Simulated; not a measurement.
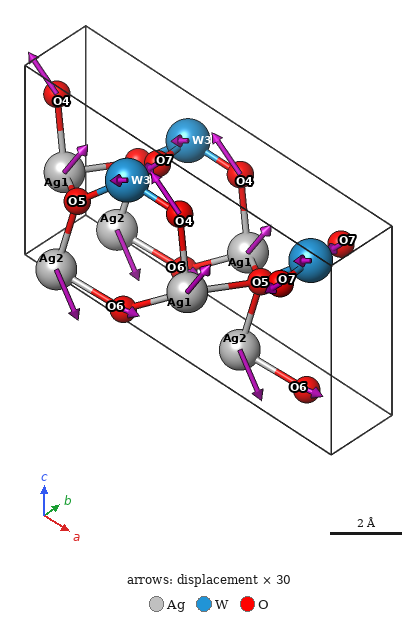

A relaxation of crystalline Ag2WO4 (built on the Zr2FeS4-8 type type). The starting structure is drawn; purple arrows show the displacements (the part carried along by the change of the cell is left out), magnified 30 times.

The picture is a ball-and-stick view of the conventional cell (2 times the calculation's cell), seen slightly off an axis. Lengths and directions refer to the drawn axes.

The calculation used an electronic-structure code, DFT, r2SCAN+rVV10, plane waves, PAW. Settings: plane-wave cutoff 500 eV; k-point mesh 6 × 6 × 4; occupations fermi dirac; smearing width 0.03 eV; no spin polarisation; cell and atoms relaxed; force threshold 0.01 eV/Å; at most 120 steps.

> Describe the change and its energy.

After 5 accepted moves (6 points after the start) the energy has fallen by 1.9 meV per atom. Largest force component: 0.31 eV/Å at the start, 0.0042 eV/Å at the end. Pressure: −0.24 GPa at the start and 0.00 GPa at the end. The SCF was repeated once at an unchanged geometry on a basis and grid sized afresh for the cell, which shifted the energy by 0.1 meV per atom at most. The largest move relative to the cell is that of Ag2, 0.054 Å along [1 0 −3]. By element the largest moves are Ag 0.054 Å, O 0.049 Å, W 0.019 Å. The drawn cell changes as follows: a 10.788 → 10.913 Å (+1.2 %), b 3.820 → 3.819 Å (0.0 %), c 5.724 → 5.698 Å (−0.5 %), β 114.6° → 114.4°; the volume changes by +0.8 %. Near-neighbour distances that change, for instance: Ag2–O7 2.685 → 2.750 Å, Ag1–O6 2.219 → 2.260 Å, Ag2–O5 2.270 → 2.298 Å, Ag2–O4 2.436 → 2.419 Å. Bond angles that change, for instance: Ag2–O4–W3 99.1° → 102.3°, Ag1–O4–Ag2 116.0° → 112.8°, O4–Ag2–O6 100.5° → 103.6°. The space group stays Cm (No. 8).

The r2SCAN+rVV10 relaxation behind this (7 atoms in its input) needed 2 min of wall time on 4 threads of Arm Neoverse V1, with a peak memory of 0.97 GiB. The command was `dft run input.yaml --threads 4 --pin off --max-ram 4608MiB --backend cpu --events-out ev --progress --plain --runs-dir out`. The host was shared, and the program was a development build.
